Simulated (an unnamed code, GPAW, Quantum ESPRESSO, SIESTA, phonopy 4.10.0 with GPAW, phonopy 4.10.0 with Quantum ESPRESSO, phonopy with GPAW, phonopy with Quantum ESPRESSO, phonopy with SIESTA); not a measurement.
**RbPt (P-6m2): frozen phonons in the unit cell**

Is this structure of RbPt (P-6m2) stable at the zone centre, and do the programs agree?

Method: DFT LDA, scalar-relativistic, plane waves, JTH PAW pseudopotentials (first level), in Quantum ESPRESSO 7.5.

The structure was built from a prototype and need not be the compound's stable phase.

### Step 1. Set-up

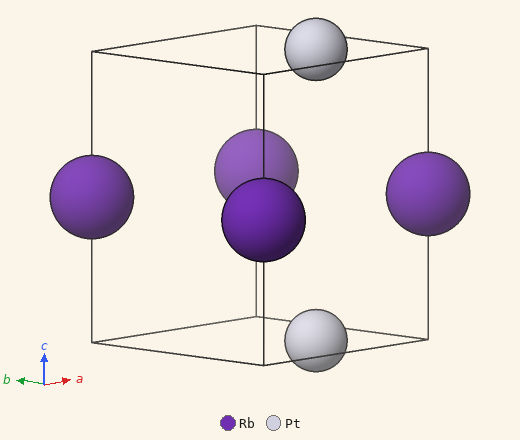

Start, viewed from a free direction; rubidium purple, platinum light grey. Some periodic images of atoms are drawn too.

As a file:

```cif
data_structure
_symmetry_space_group_name_H-M 'P-6m2'
_symmetry_Int_Tables_number 187
_cell_length_a 3.6082
_cell_length_b 3.6082
_cell_length_c 5.5895
_cell_angle_alpha 90.000
_cell_angle_beta 90.000
_cell_angle_gamma 120.000
_cell_volume 63.02
loop_
_atom_site_label
_atom_site_type_symbol
_atom_site_symmetry_multiplicity
_atom_site_Wyckoff_symbol
_atom_site_fract_x
_atom_site_fract_y
_atom_site_fract_z
_atom_site_occupancy
Rb1 Rb 1 b 0.00000 0.00000 0.50000 1
Pt1 Pt 1 e 0.66667 0.33333 0.00000 1
```

### Step 2. A probe with smearing

A cheap run with smearing and empty bands tells whether the crystal has a gap, which sets the smearing width and the k meshes later on.

This step: DFT LDA, scalar-relativistic, plane waves, PAW; PAW set soft_1 (unnamed code).

input.yaml reads:

```yaml
crystal:
  lattice:
    - [3.6082, 0.0, 0.0]
    - [-1.8041, 3.12479, 0.0]
    - [0.0, 0.0, 5.58954]
  atoms:
    - { symbol: Rb, position: [0.0, 0.0, 0.5] }
    - { symbol: Pt, position: [0.6666666667, 0.3333333333, 0.0] }
kpoints:
  mp_grid: { grid: [6, 6, 4] }
hamiltonian:
  xc: lda
  pseudopotentials: { kind: paw, paw: { folder: soft_1 }, xc_functional: pbe }
scf:
  occupations: { method: gaussian, width: 0.1 }
output:
  forces: true
  stress: true
  eigenvalues: true
```

Run with:

```console
$ dft run input.yaml --threads 4 --pin off --max-ram 9216MiB --backend cpu --events-out ev --progress --plain --runs-dir out
```

Numbers of over 12 decimals in the logs are rounded to 6 here.

Output:

```text
Engine: dft, aarch64-unknown-linux-gnu
Pseudopotentials: kind: paw
Pseudopotential: Rb, paw, valence charge 9, recommended cutoff 420 eV (normal), soft_1/Rb.paw
Pseudopotential: Pt, paw, valence charge 18, recommended cutoff 420 eV (normal), soft_1/Pt.paw
Functional definition: SPW92
  exchange = slater_x
  correlation = pw_c
Crystal: 2 atoms, lattice volume = 63.021 Å³
Basis set: ecut = 420 eV, 1219 PW (Γ)
Bands: 18, of which v1, the nominal top of the filled ones, is band 14 counted from 1 (13 counted from 0)
Symmetry: 12 space group operations
Space group: P-6m2 (ITA 187), of the structure as read, at distance tolerance 4.0e-5 Å
k-points: 21 of 144 (time reversal used)
Non-local potential: Rb, projectors of the file, l = 0: 3, l = 1: 2, l = 2: 2
Non-local potential: Pt, projectors of the file, l = 0: 3, l = 1: 2, l = 2: 2, l = 3: 1
[...]
E_ewald      = -2510.450198
  E_core_change = 0.735167  (= ΣΔE_core)
  E_smearing   = -0.004610  (= −TS)
  E_closure    = 0.000000  (closes the sum)
  Σ components = -15415.269574   (vs F -15415.269574, Δ=0.00e0)
--- Forces (eV/Å), atoms counted from 1 ---
  atom   1  Rb    -0.00000000    -0.00000000     0.00000000
  atom   2  Pt    -0.00000000    -0.00000000     0.00000000
  max |Σ_I F_I| component: 9.25e-17 eV/Å
--- Stress (GPa, compression-positive) ---
       -8.772209      -0.000000      -0.000000
        0.000000      -8.772209      -0.000000
       -0.000000      -0.000000      -8.250753
  P = ⅓ Tr σ = -8.5984 GPa (-85.984 kbar)
--- Band table (eV; the first three rows and the last of 21) ---
  k-point 0: bands = [... 10 lower, 6.6135, 6.6135, 7.1172, 7.1172, 10.1753, 10.9952, 13.7220, 13.7220]
  k-point 1: bands = [... 10 lower, 6.6015, 6.6015, 7.1173, 7.1173, 8.7291, 11.7566, 13.8572, 13.8572]
  k-point 2: bands = [... 10 lower, 6.5907, 6.6555, 7.1159, 7.1159, 7.3675, 12.0222, 14.0197, 14.0197]
  k-point 20: bands = [... 10 lower, 6.5719, 6.5731, 6.6931, 8.7027, 10.6330, 11.3991, 12.5098, 12.6270]
[key lines of the parts left out:]
SCF converged after 10 iterations
Free energy (F): -15415.269574 eV
Fermi energy:    7.586750 eV
```

Wall time 0.91 s (4 threads of Arm Neoverse V1, shared host); peak memory 0.32 GiB; 2.9 s of CPU time.

Numbers from this step:

- pressure: -8.598 GPa
- volume per atom: 31.51 Å³
- gap on the k-mesh: 0 eV

No gap opens on this mesh, so smearing is kept; the start stands at -8.6 GPa.

### Step 3. Relaxing the cell, Quantum ESPRESSO LDA

A level has its own equilibrium cell, which is sought here; levels that aren't relaxed below take the first one's cell. Plane waves with JTH PAW potentials: the basis doesn't move with the atoms and converges with the cutoff.

This step: DFT LDA, scalar-relativistic, plane waves, JTH PAW pseudopotentials (Quantum ESPRESSO 7.5).

relax.py reads:

```python
import os
import numpy as np
from ase.io import read, write
from ase.calculators.espresso import Espresso, EspressoProfile
from ase.constraints import FixSymmetry
from ase.optimize import BFGS
from ase.filters import FrechetCellFilter

def calculator(label):
    return Espresso(profile=EspressoProfile(command='mpirun -n 4 pw.x -nk 4', pseudo_dir=os.path.abspath('pseudo')), directory=label,
                    pseudopotentials={'Rb': 'Rb.upf', 'Pt': 'Pt.upf'}, kpts=(15, 15, 8),
                    input_data=dict(ecutwfc=54.0, ecutrho=270.0, occupations='smearing', smearing='fd', degauss=0.00735, conv_thr=1e-10,
                                    mixing_beta=0.7, electron_maxstep=200, tprnfor=True, tstress=True))

atoms = read('POSCAR')
atoms.set_constraint(FixSymmetry(atoms, symprec=1e-3))
atoms.calc = calculator('relax')
opt = BFGS(FrechetCellFilter(atoms), trajectory='relax.traj')
if not opt.run(fmax=0.002, steps=80):
    raise RuntimeError('relaxation not converged')
print('cell', atoms.cell.cellpar().round(4), 'volume per atom', round(atoms.get_volume() / len(atoms), 4))
```

POSCAR reads:

```
Rb Pt
 1.0000000000000000
     3.6082000000000001    0.0000000000000000    0.0000000000000000
    -1.8041000000000000    3.1247900000000000    0.0000000000000000
     0.0000000000000000    0.0000000000000000    5.5895400000000004
 Rb  Pt 
   1   1
Direct
  0.0000000000000000  0.0000000000000000  0.5000000000000000
  0.6666666667000000  0.3333333333000000  0.0000000000000000
```

Run with:

```console
$ python relax.py
```

Output:

```text
[clock times left out]
Step          Energy          fmax
BFGS:    0   -13053.848708        1.615289
BFGS:    1   -13053.956592        1.600438
BFGS:    2   -13054.563262        0.878630
BFGS:    3   -13054.597522        1.762233
BFGS:    4   -13054.645108        1.370951
BFGS:    5   -13054.762609        0.103993
BFGS:    6   -13054.763724        0.015772
BFGS:    7   -13054.763755        0.000679
cell [  3.0073   3.0073   5.3973  90.      90.     120.    ] volume per atom 21.1362
```

Step by step:

| step | energy less that of the first step (eV) | volume (Å³) |
| --- | --- | --- |
| 1 | 0.0000 | 63.02 |
| 2 | -0.1079 | 60.89 |
| 3 | -0.7146 | 45.64 |
| 4 | -0.7488 | 41.93 |
| 5 | -0.7964 | 42.42 |
| 6 | -0.9139 | 41.99 |
| 7 | -0.9150 | 42.31 |
| 8 | -0.9150 | 42.27 |

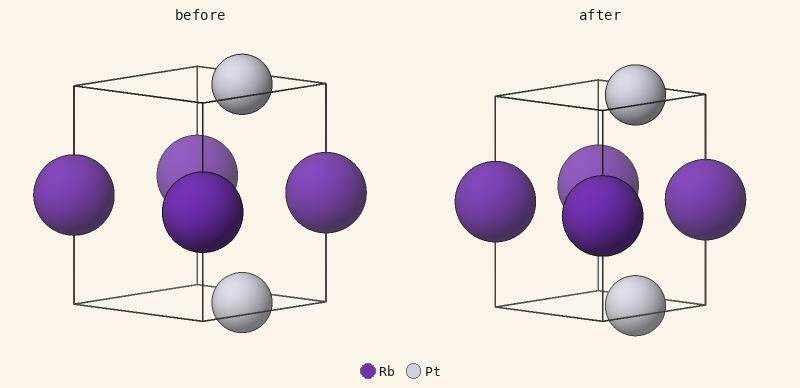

The structure before and after the relaxation, drawn at the same scale.

| cell as run | before | after | change |
| --- | --- | --- | --- |
| a (Å) | 3.608 | 3.007 | -16.7 % |
| b (Å) | 3.608 | 3.007 | -16.7 % |
| c (Å) | 5.590 | 5.397 | -3.4 % |
| volume (Å³/atom) | 31.51 | 21.14 | -32.9 % |

Final coordinates:

```
Rb Pt
1.0
     3.00729    0.00000    0.00000
    -1.50364    2.60439    0.00000
     0.00000    0.00000    5.39730
Rb Pt
1 1
Direct
  0.00000 0.00000 0.50000
  0.66667 0.33333 0.00000
```

Worked out from the results:

```
volume per atom : 21.14 Å³
```

The cutoff is raised for this step, since the stress converges more slowly than the forces and a low one would shrink the cell.

### Step 4. Forces on displaced atoms, Quantum ESPRESSO LDA (own cell)

At the zone centre all cells move alike, so single atoms of the unit cell are moved, by 0.02 Å along the few directions that symmetry leaves unlike.

forces.py reads:

```python
import os
import numpy as np
from ase.io import read, write
from ase.calculators.espresso import Espresso, EspressoProfile
from glob import glob

def calculator(label):
    return Espresso(profile=EspressoProfile(command='mpirun -n 4 pw.x -nk 4', pseudo_dir=os.path.abspath('pseudo')), directory=label,
                    pseudopotentials={'Rb': 'Rb.upf', 'Pt': 'Pt.upf'}, kpts=(15, 15, 8),
                    input_data=dict(ecutwfc=40.0, ecutrho=200.0, occupations='smearing', smearing='fd', degauss=0.00735, conv_thr=1e-10,
                                    mixing_beta=0.7, electron_maxstep=200, tprnfor=True, tstress=False))

forces = []
for name in sorted(glob('POSCAR-*')):
    atoms = read(name, format='vasp')
    atoms.calc = calculator(name.replace('POSCAR', 'disp'))
    forces.append(atoms.get_forces())
    print(name, 'energy', round(atoms.get_potential_energy(), 6), 'eV  largest force', round(float(abs(forces[-1]).max()), 5), 'eV/A', flush=True)
np.save('forces.npy', np.array(forces))
```

POSCAR reads:

```
Rb Pt
 1.0000000000000000
     3.0072864968488267    0.0000000000000000    0.0000000000000000
    -1.5036432734244130    2.6043864882952388    0.0000000000000000
     0.0000000000000000    0.0000000000000000    5.3972990999999997
 Rb  Pt 
   1   1
Direct
  0.0000000000000000  0.0000000000000000  0.5000000000000000
  0.6666666666666667  0.3333333333333333  0.0000000000000000
```

displace.py reads:

```python
import phonopy
from phonopy.interface.calculator import read_crystal_structure, write_supercells_with_displacements

cell, info = read_crystal_structure('POSCAR', interface_mode='vasp')
ph = phonopy.Phonopy(cell, supercell_matrix=[1, 1, 1], primitive_matrix='P')
ph.generate_displacements(distance=0.02)
write_supercells_with_displacements('vasp', ph.supercell, ph.supercells_with_displacements)
ph.save('phonopy_disp.yaml')
print(len(ph.supercells_with_displacements), 'displaced supercells of', len(ph.supercell), 'atoms')
```

Run with:

```console
$ python displace.py
$ python forces.py
```

Output:

```text
POSCAR-001 energy -13054.759843 eV  largest force 0.07713 eV/A
POSCAR-002 energy -13054.759843 eV  largest force 0.07716 eV/A
```

The largest force component is 0.077 eV/Å. The forces are taken at 40 Ry, well under the cutoff of the relaxation, so they carry a larger basis error.

### Step 5. From forces to phonons, Quantum ESPRESSO LDA (own cell)

Forces over shifts give the constants, symmetry fills in the rest, and the drift of the forces is removed so that the acoustic modes vanish at Γ.

phonons.py reads:

```python
import numpy as np
import phonopy

ph = phonopy.load('phonopy_disp.yaml', produce_fc=False, is_nac=False)
f = np.load('forces.npy')
ph.forces = f - f.mean(axis=1, keepdims=True)
ph.produce_force_constants()
ph.symmetrize_force_constants()
ph.run_qpoints([[0, 0, 0]])
print('THz', np.round(ph.qpoints.frequencies[0], 3))
ph.set_irreps([0, 0, 0], degeneracy_tolerance=0.05)
ph.show_irreps()
```

Run with:

```console
$ python phonons.py
```

Output:

```text
THz [0.    0.    0.    1.122 1.122 4.261]

-------------------------------
  Irreducible representations
-------------------------------
q-point: [0. 0. 0.]
Point group: -6m2
Point group at q-point: -6m2

Original rotation matrices:

     1         2         3         4         5         6
 --------  --------  --------  --------  --------  --------
  1  0  0  -1  1  0   0 -1  0   1  0  0  -1  1  0   0 -1  0
  0  1  0  -1  0  0   1 -1  0   0  1  0  -1  0  0   1 -1  0
  0  0  1   0  0 -1   0  0  1   0  0 -1   0  0  1   0  0 -1

     7         8         9        10        11        12
 --------  --------  --------  --------  --------  --------
  0 -1  0   1  0  0  -1  1  0   0 -1  0   1  0  0  -1  1  0
 -1  0  0   1 -1  0   0  1  0  -1  0  0   1 -1  0   0  1  0
  0  0 -1   0  0  1   0  0 -1   0  0  1   0  0 -1   0  0  1

Transformation matrix:

 1.000 -0.000  0.000
 0.000  1.000  0.000
 0.000  0.000  1.000

Rotation matrices after transformation matrix:

     E        S3        C3        sgh       C3        S3
 --------  --------  --------  --------  --------  --------
  1  0  0  -1  1  0   0 -1  0   1  0  0  -1  1  0   0 -1  0
  0  1  0  -1  0  0   1 -1  0   0  1  0  -1  0  0   1 -1  0
  0  0  1   0  0 -1   0  0  1   0  0 -1   0  0  1   0  0 -1

    C'2       sgv       C'2       sgv       C'2       sgv
 --------  --------  --------  --------  --------  --------
  0 -1  0   1  0  0  -1  1  0   0 -1  0   1  0  0  -1  1  0
 -1  0  0   1 -1  0   0  1  0  -1  0  0   1 -1  0   0  1  0
  0  0 -1   0  0  1   0  0 -1   0  0  1   0  0 -1   0  0  1

Character table:

  1 (  -0.000): Not found. Try adjusting tolerance value in IRREPS.
    ( 3,   0.0) ( 2, 180.0) ( 0,   0.0) ( 1,   0.0) ( 0,   0.0) ( 2, 180.0)
    ( 1, 180.0) ( 1,   0.0) ( 1, 180.0) ( 1,   0.0) ( 1, 180.0) ( 1,   0.0)

  4 (   1.122): E'
    ( 2,   0.0) ( 1, 180.0) ( 1, 180.0) ( 2,   0.0) ( 1, 180.0) ( 1, 180.0)
    ( 0,   0.0) ( 0,   0.0) ( 0,   0.0) ( 0,   0.0) ( 0,   0.0) ( 0,   0.0)

  6 (   4.261): A2''
    ( 1,   0.0) ( 1, 180.0) ( 1,   0.0) ( 1, 180.0) ( 1,   0.0) ( 1, 180.0)
    ( 1, 180.0) ( 1,   0.0) ( 1, 180.0) ( 1,   0.0) ( 1, 180.0) ( 1,   0.0)
```

Worked out from the results:

```yaml
highest_optical_zone_centre_mode_no_lo_to_term: 142.1 cm⁻¹
lowest_optical_zone_centre_mode: 37.44 cm⁻¹
```

No LO-TO term; unit eigenvectors of the mass-weighted matrix. The modes at Γ (shares of kinetic energy by element, %):

| mode | frequency (cm⁻¹) | Rb % | Pt % |
| --- | --- | --- | --- |
| 1 | 0.0 | 30 | 70 |
| 2 | 0.0 | 30 | 70 |
| 3 | 0.0 | 30 | 70 |
| 4 | 37.4 | 70 | 30 |
| 5 | 37.4 | 70 | 30 |
| 6 | 142.1 | 70 | 30 |

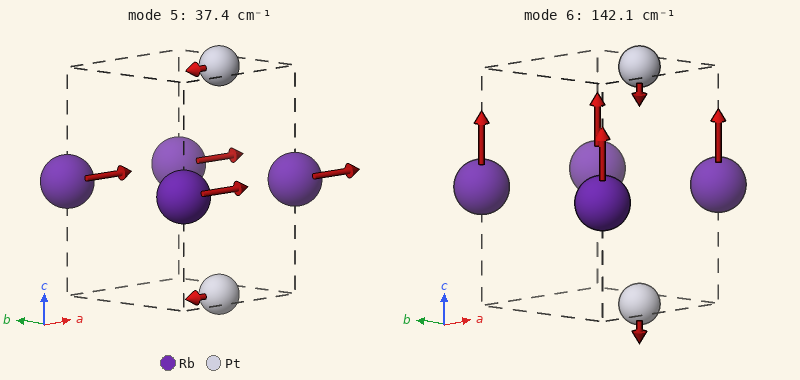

Displacement patterns of modes 5 and 6 at Γ; arrows are exaggerated. Some periodic images of atoms are drawn too.

The lowest optical mode at Γ lies at 37 cm⁻¹.

### Step 6. Displaced cells, GPAW LDA

Plane waves don't move with the atoms and converge with the cutoff; the PAW setups add fixed atomic parts.

This step: DFT LDA, scalar-relativistic, plane waves, GPAW PAW setups (GPAW 26.7.0).

forces.py reads:

```python
import os
import numpy as np
from ase.io import read, write
from gpaw import GPAW, PW, FermiDirac
from glob import glob
from ase.parallel import parprint, world

def calculator(label):
    return GPAW(mode=PW(600), xc='LDA', kpts={'size': (18, 18, 8), 'gamma': True}, occupations=FermiDirac(0.1),
                convergence={'forces': 1e-4, 'density': 1e-7}, maxiter=200, txt=label + '.txt')

forces = []
for name in sorted(glob('POSCAR-*')):
    atoms = read(name, format='vasp')
    atoms.calc = calculator(name.replace('POSCAR', 'disp'))
    forces.append(atoms.get_forces())
    parprint(name, 'energy', round(atoms.get_potential_energy(), 6), 'eV  largest force', round(float(abs(forces[-1]).max()), 5), 'eV/A', flush=True)
if world.rank == 0:
    np.save('forces.npy', np.array(forces))
```

POSCAR is that of step 4.

displace.py is that of step 4.

Run with:

```console
$ python displace.py
$ mpirun -n 4 gpaw python forces.py
```

Output:

```text
POSCAR-001 energy -8.066408 eV  largest force 0.07179 eV/A
POSCAR-002 energy -8.066408 eV  largest force 0.07179 eV/A
```

Numbers from this step:

| Quantity | Value |
| --- | --- |
| net force left over, by displaced cell | 0, 0 eV/Å |

The largest force component is 0.072 eV/Å.

### Step 7. Force constants by phonopy, GPAW LDA

phonons.py is that of step 5.

Run with:

```console
$ python phonons.py
```

Output:

```text
THz [0.    0.    0.    1.044 1.044 4.111]

-------------------------------
  Irreducible representations
-------------------------------
q-point: [0. 0. 0.]
Point group: -6m2
Point group at q-point: -6m2

Original rotation matrices:

     1         2         3         4         5         6
 --------  --------  --------  --------  --------  --------
  1  0  0  -1  1  0   0 -1  0   1  0  0  -1  1  0   0 -1  0
  0  1  0  -1  0  0   1 -1  0   0  1  0  -1  0  0   1 -1  0
  0  0  1   0  0 -1   0  0  1   0  0 -1   0  0  1   0  0 -1

     7         8         9        10        11        12
 --------  --------  --------  --------  --------  --------
  0 -1  0   1  0  0  -1  1  0   0 -1  0   1  0  0  -1  1  0
 -1  0  0   1 -1  0   0  1  0  -1  0  0   1 -1  0   0  1  0
  0  0 -1   0  0  1   0  0 -1   0  0  1   0  0 -1   0  0  1

Transformation matrix:

 1.000 -0.000  0.000
 0.000  1.000  0.000
 0.000  0.000  1.000

Rotation matrices after transformation matrix:

     E        S3        C3        sgh       C3        S3
 --------  --------  --------  --------  --------  --------
  1  0  0  -1  1  0   0 -1  0   1  0  0  -1  1  0   0 -1  0
  0  1  0  -1  0  0   1 -1  0   0  1  0  -1  0  0   1 -1  0
  0  0  1   0  0 -1   0  0  1   0  0 -1   0  0  1   0  0 -1

    C'2       sgv       C'2       sgv       C'2       sgv
 --------  --------  --------  --------  --------  --------
  0 -1  0   1  0  0  -1  1  0   0 -1  0   1  0  0  -1  1  0
 -1  0  0   1 -1  0   0  1  0  -1  0  0   1 -1  0   0  1  0
  0  0 -1   0  0  1   0  0 -1   0  0  1   0  0 -1   0  0  1

Character table:

  1 (  -0.000): Not found. Try adjusting tolerance value in IRREPS.
    ( 3,   0.0) ( 2, 180.0) ( 0,   0.0) ( 1,   0.0) ( 0,   0.0) ( 2, 180.0)
    ( 1, 180.0) ( 1,   0.0) ( 1, 180.0) ( 1,   0.0) ( 1, 180.0) ( 1,   0.0)

  4 (   1.044): E'
    ( 2,   0.0) ( 1, 180.0) ( 1, 180.0) ( 2,   0.0) ( 1, 180.0) ( 1, 180.0)
    ( 0,   0.0) ( 0,   0.0) ( 0,   0.0) ( 0,   0.0) ( 0,   0.0) ( 0,   0.0)

  6 (   4.111): A2''
    ( 1,   0.0) ( 1, 180.0) ( 1,   0.0) ( 1, 180.0) ( 1,   0.0) ( 1, 180.0)
    ( 1, 180.0) ( 1,   0.0) ( 1, 180.0) ( 1,   0.0) ( 1, 180.0) ( 1,   0.0)
```

Numbers from this step:

```yaml
highest_optical_zone_centre_mode_no_lo_to_term: 137.1 cm⁻¹
lowest_optical_zone_centre_mode: 34.83 cm⁻¹
```

No LO-TO term; unit eigenvectors of the mass-weighted matrix. Modes at Γ, with each element's share of the kinetic energy:

| mode | frequency (cm⁻¹) | Rb % | Pt % |
| --- | --- | --- | --- |
| 1 | 0.0 | 30 | 70 |
| 2 | 0.0 | 30 | 70 |
| 3 | 0.0 | 30 | 70 |
| 4 | 34.8 | 70 | 30 |
| 5 | 34.8 | 70 | 30 |
| 6 | 137.1 | 70 | 30 |

The highest optical mode goes from 142 cm⁻¹ in the first level to 137 cm⁻¹ in the same cell.

### Step 8. Side by side: Quantum ESPRESSO LDA JTH PAW 40 (own cell) and GPAW LDA 600

Modes are matched by rank at each shared wavevector, so modes of unlike symmetry can be paired where their order differs.

Numbers from this step:

| Quantity | Value |
| --- | --- |
| root-mean-square difference | 3.6 cm⁻¹ |
| largest difference | 5.02 cm⁻¹ |

Mode numbers are those of the first run; the acoustic modes at Γ are left out. Frequencies side by side, by row:

| q (reciprocal lattice) | mode | Quantum ESPRESSO LDA JTH PAW 40 (own cell) (cm⁻¹) | GPAW LDA 600 (cm⁻¹) |
| --- | --- | --- | --- |
| 0 0 0 | 4 | 37.44 | 34.83 |
| 0 0 0 | 5 | 37.44 | 34.83 |
| 0 0 0 | 6 | 142.1 | 137.1 |

The largest difference on the solved modes is 5.0 cm⁻¹, 3.5 % of the first level's highest frequency, between 142 and 137 cm⁻¹ as paired by rank.

(Continued in part 2 of 2.)

[Host names and launcher messages were left out of these logs when they were recorded.]

[Logs are printed without paths, hosts, clocks, repeated set-up lines and the standing remarks that a program may print on its own settings, such as how far it seeks lower states.]

[Hosts, paths, dates, database ids (printed as entryN), source tags and the programs' standing remarks are cut or masked in the printed files.]
